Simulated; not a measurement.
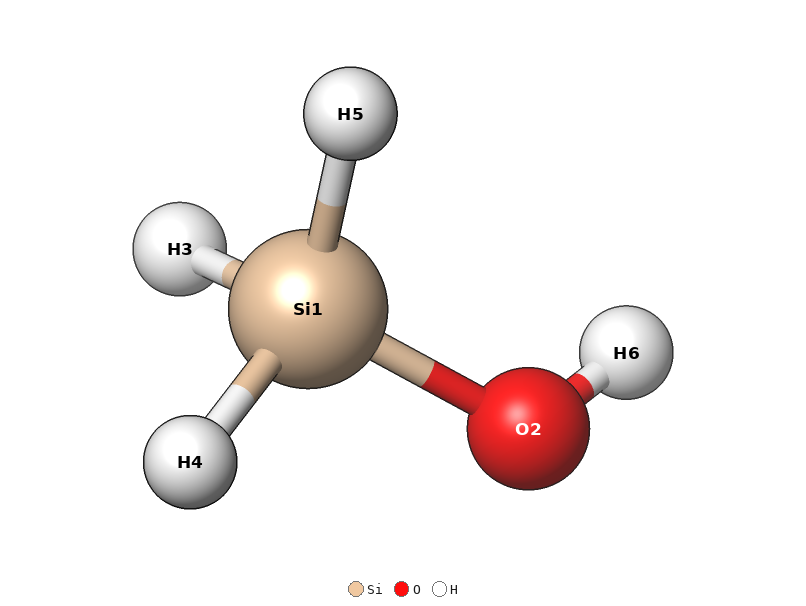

Atoms carry their numbers in the input. Computed geometry: PBE0-D4/def2-TZVP optimisation.

Give these bond angles: O2–Si1–H4, O2–Si1–H3, H3–Si1–H5, H3–Si1–H4, Si1–O2–H6.

| angle | degrees |
| --- | --- |
| O2–Si1–H4 | 105.9 |
| O2–Si1–H3 | 111.7 |
| H3–Si1–H5 | 107.9 |
| H3–Si1–H4 | 109.9 |
| Si1–O2–H6 | 117.9 |

The PBE0-D4/def2-TZVP relaxation behind this (6 atoms in its input) took 3.2 s (wall time) on 4 threads of Arm Neoverse V1. The host was shared, so the time is rough. The program was a development build.
